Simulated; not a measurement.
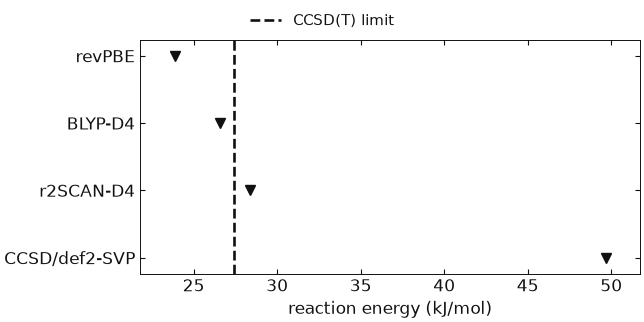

Electronic reaction energy of C₂H₈FNSi (FCNC[SiH3]) + BH₂SF (FBS) → CH₃BF₂S (FBSCF) + CH₇NSi (NC[SiH3]) (SMILES in brackets) at several levels (functionals in def2-TZVPP unless a basis is named), isolated molecules at PBE0-D4 triple-zeta geometries, minima by their frequencies, no zero-point or thermal terms. The line is frozen-core CCSD(T) at the basis limit (MP2 extrapolated from triple and quadruple zeta, plus CCSD(T) less MP2 in a smaller set). No dispersion term is added to revPBE. The distance of CCSD/def2-SVP to the limit includes basis error.

What range do the values span, the line included?

Answer. From 23.9 kJ/mol (revPBE) to 49.7 kJ/mol (CCSD/def2-SVP).

Which level comes closest to the line (CCSD(T) limit), and which misses most?

Answer. Closest BLYP-D4 (26.5 kJ/mol), against 27.4 kJ/mol; farthest CCSD/def2-SVP (49.7 kJ/mol).

Caveats: one conformer of each flexible molecule.
